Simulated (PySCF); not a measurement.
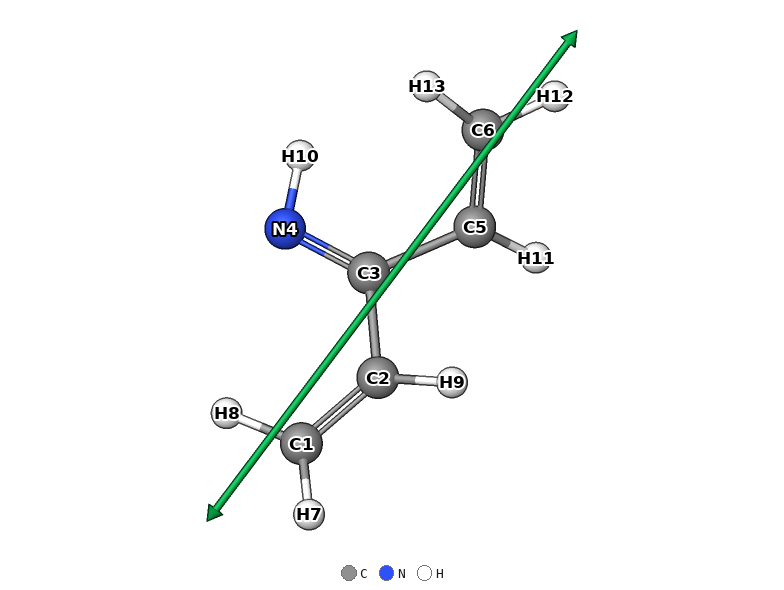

The double arrow shows the direction of the transition dipole to excited singlet state 4 (its length means nothing). Geometry: a frame of a GFN2-xTB molecular-dynamics simulation, not a minimum. Level of theory: TDDFT PBE0/def2-SVPD, vertical, gas phase, core orbitals frozen in the response (PySCF 2.14.0).

Question. How is the transition polarised?

Answer. Close to the long direction C1···C6.

Question. Give its energy, strength and character.

Answer. 5.75 eV (216 nm), oscillator strength 0.076, of mixed character, with the largest part HOMO−2 → LUMO (weight 0.41); transition dipole 1.87 D.

Timing: the TDDFT PBE0/def2-SVPD run behind this (13 atoms in its input) took 40 s on one thread (processor not recorded).
